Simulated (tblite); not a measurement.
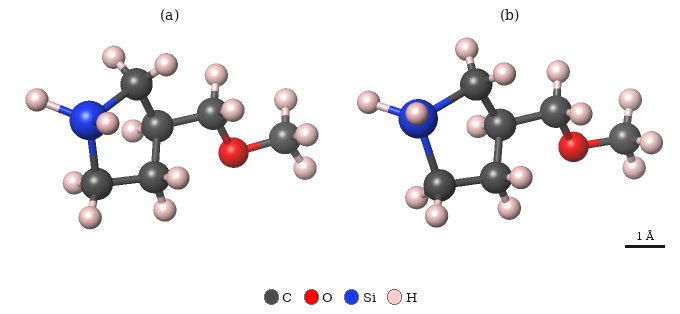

The structure of C6H14OSi before (left) and after (right) a relaxation, at one scale.

A ball-and-stick model, seen at a tilt.

Method: GFN2-xTB geometry optimisation, gas phase (tblite). 

> Summarise the run.

The atom that moves furthest after the best rigid fit is an H atom (0.84 Å). By element the largest moves are H 0.84 Å, Si 0.32 Å, C 0.22 Å, O 0.18 Å. Near-neighbour distances that change, for instance: C–O 1.380 → 1.410 Å, C–Si 1.875 → 1.905 Å, C–H 1.123 → 1.095 Å, C–C 1.506 → 1.526 Å. Among the angles between lasting bonds that change: H–C–H 115.2° → 106.8°, C–C–Si 96.3° → 104.3°, Si–C–H 106.7° → 114.5°. Among other motions, torsion angles change about C–Si by about 20°, C–Si by about 20°. After 115 geometry steps the energy has fallen by 51.5 kJ/mol.

The GFN2-xTB geometry optimisation behind this (22 atoms in its input) took 1.6 s on one thread of Arm Neoverse N1, with a peak memory of 0.18 GiB. The host was shared with other jobs, which can slow a run.
